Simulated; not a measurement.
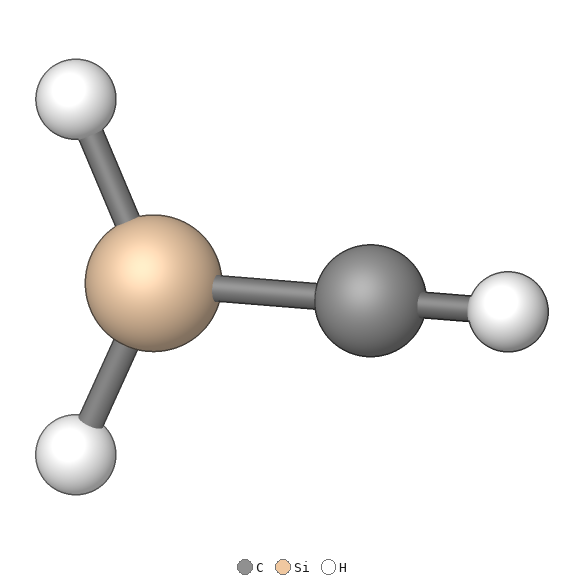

State: charge +1, singlet. Computed geometry: PBE0-D4/def2-TZVP optimisation. No frequency run is at hand to confirm it as a minimum. Properties computed with RKS PBE0-D4/def2-TZVPP.

> What is the LUMO energy (Kohn–Sham orbital)?

−11.07 eV.

> Estimate the HOMO energy (Kohn–Sham orbital).

−14.14 eV.

The PBE0-D4/def2-TZVPP run behind this (5 atoms in its input) took 0.75 s on 2 threads of Arm Neoverse V2. The host was shared, and the program was a development build.
